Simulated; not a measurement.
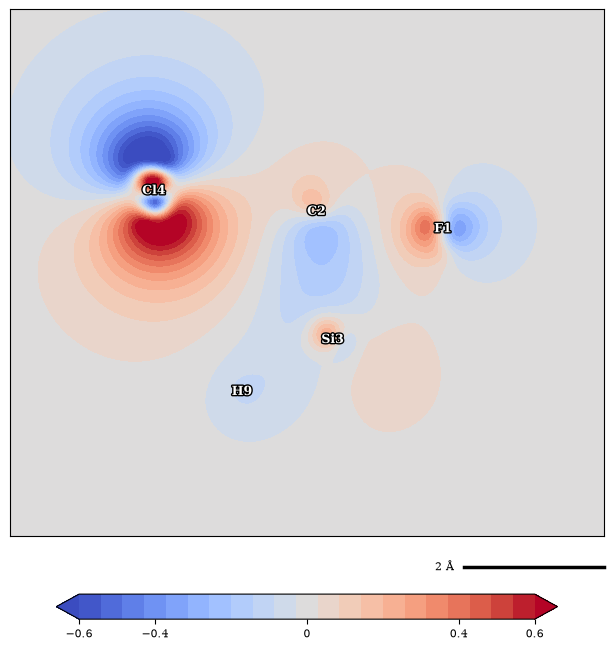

The picture shows: F···CH$_{5}$Si···Cl (charge −1). The HOMO on the plane of atoms C2, Si3 and H9 (values in Å⁻³ᐟ²; the overall sign is arbitrary).

A transition-state structure; geometry: PBE0-D4/def2-TZVPD.

These are results of an electronic-structure code, RKS PBE0-D4/def2-TZVPPD, not measurements.

The calculation's input:

```
crystal:
  periodic: [false, false, false]
  atoms:
    - {symbol: F, position_ang: [-1.314910, -1.267796, 0.381999]}
    - {symbol: C, position_ang: [-0.725102, 0.280332, -0.401716]}
    - {symbol: Si, position_ang: [0.748632, -0.400700, 0.485457]}
    - {symbol: Cl, position_ang: [0.049794, 2.261454, -1.401171]}
    - {symbol: H, position_ang: [-0.984734, -0.039382, -1.396849]}
    - {symbol: H, position_ang: [-1.453029, 0.896102, 0.098753]}
    - {symbol: H, position_ang: [1.172296, -1.722002, -0.058981]}
    - {symbol: H, position_ang: [0.539722, -0.470368, 1.959638]}
    - {symbol: H, position_ang: [1.967232, 0.462259, 0.332870]}
basis:
  gaussian: {orbitals: "def2-TZVPPD.json"}
total_charge: -1
hamiltonian: {xc: pbe0, dispersion: d4}
output: {orbitals: {seedname: orbitals}}
```

Launched as:

```sh
dft run in.yaml --threads 4 --pin off --events-out ev --progress --plain --max-ram 9574MiB
```

> What is the character of this orbital?

It lies mainly on Cl4 (about 85 %); largely a lone pair of Cl4. Its energy is −2.78 eV.

Run time: the PBE0-D4/def2-TZVPPD run behind this (9 atoms in its input) needed 5.5 s (wall time) on 4 threads of Intel Xeon at 2.5 GHz. The host was shared, and the program was a development build.
